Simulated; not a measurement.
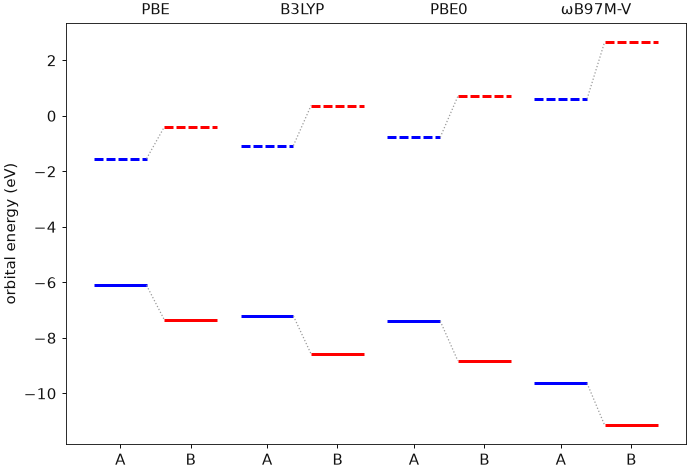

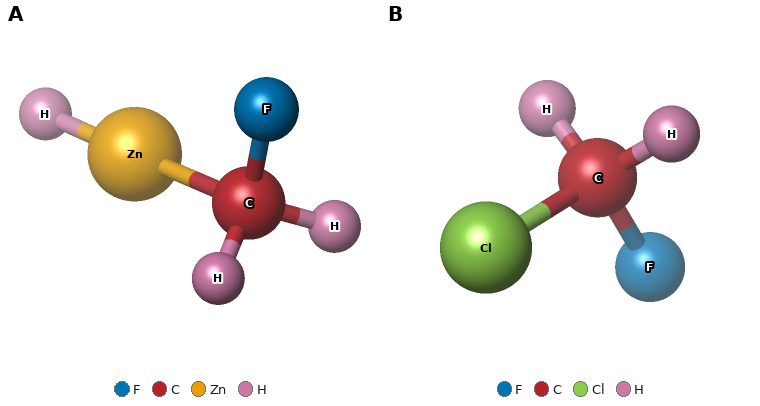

One change: A, CH₃FZn (SMILES F[CH2][ZnH]), becomes B, CH₂ClF (SMILES FCCl). ZnH on C is replaced by Cl. HOMO (solid) and LUMO (dashed) computed in def2-TZVPP at PBE0-D4/def2-TZVP geometries, both minima by their frequencies, gas phase. Empty levels above zero depend strongly on the basis.

> What does the change do to HOMO and LUMO?

PBE: the HOMO falls by 1.23 eV, the LUMO rises by 1.13 eV, and the separation goes from 4.56 to 6.93 eV. B3LYP: the HOMO falls by 1.36 eV, the LUMO rises by 1.44 eV, and the separation goes from 6.14 to 8.94 eV. PBE0: the HOMO falls by 1.43 eV, the LUMO rises by 1.48 eV, and the separation goes from 6.62 to 9.53 eV. ωB97M-V: the HOMO falls by 1.52 eV, the LUMO rises by 2.05 eV, and the separation goes from 10.25 to 13.82 eV.

> Do the functionals agree on the effect?

They agree on the direction for both levels; the HOMO shift lies between −1.52 and −1.23 eV and the LUMO shift between 1.13 and 2.05 eV, while the separations themselves differ by up to 6.9 eV between functionals.
